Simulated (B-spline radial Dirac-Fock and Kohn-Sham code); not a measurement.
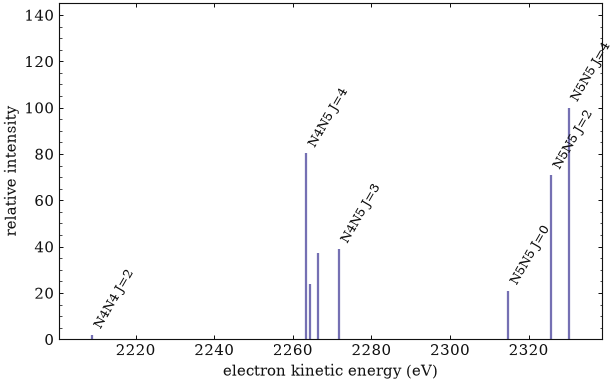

The Auger multiplet of an M5 hole with both final holes in N45, lines labelled by the leading pair of holes and J, as sticks. Kinetic energies count from the vacuum level; very weak lines are left out. Lines are named by their largest jj component, which in light atoms can differ from the customary names. System: Cf⁺, configuration [Rn] 5f10 7p1, which is not the ground configuration. The calculation used Dirac–Fock ΔSCF energies in intermediate coupling of the two holes, Coulomb rates, valence shells as spectators (a B-spline radial atomic code).

How wide is the M5 level from this decay?

0.551 eV from this multiplet.
